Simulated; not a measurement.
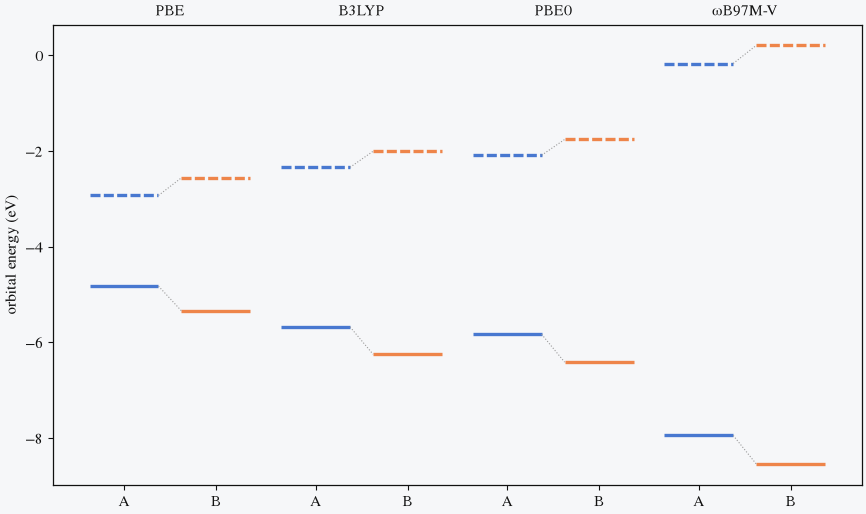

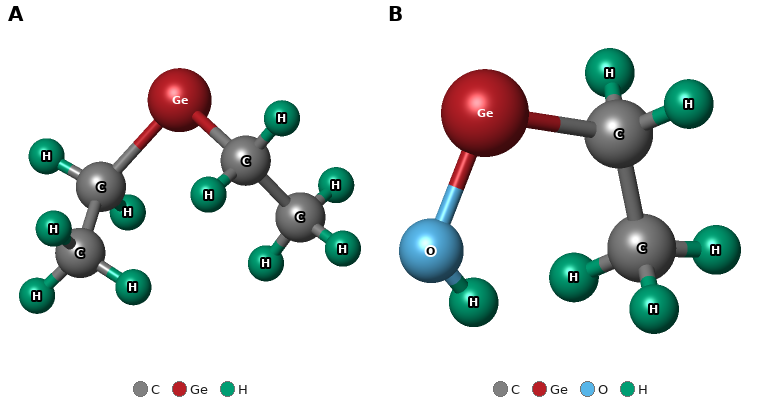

One change: A, C₄H₁₀Ge (SMILES C[CH2][Ge][CH2]C), becomes B, C₂H₆GeO (SMILES C[CH2][Ge][OH]). C₂H₅ on Ge is replaced by OH. HOMO (solid) and LUMO (dashed) computed in def2-TZVPP at PBE0-D4/def2-TZVP geometries, both minima by their frequencies, gas phase. Empty levels above zero depend strongly on the basis.

**What does the change do to HOMO and LUMO?**

PBE: the HOMO falls by 0.52 eV, the LUMO rises by 0.37 eV, and the separation goes from 1.90 to 2.78 eV. B3LYP: the HOMO falls by 0.57 eV, the LUMO rises by 0.33 eV, and the separation goes from 3.34 to 4.24 eV. PBE0: the HOMO falls by 0.58 eV, the LUMO rises by 0.33 eV, and the separation goes from 3.74 to 4.65 eV. ωB97M-V: the HOMO falls by 0.60 eV, the LUMO rises by 0.38 eV, and the separation goes from 7.77 to 8.75 eV.

**Do the functionals agree on the effect?**

They agree on the direction for both levels; the HOMO shift lies between −0.60 and −0.52 eV and the LUMO shift between 0.33 and 0.38 eV, while the separations themselves differ by up to 6.0 eV between functionals.

Known limits of this run: one conformer of each flexible molecule.
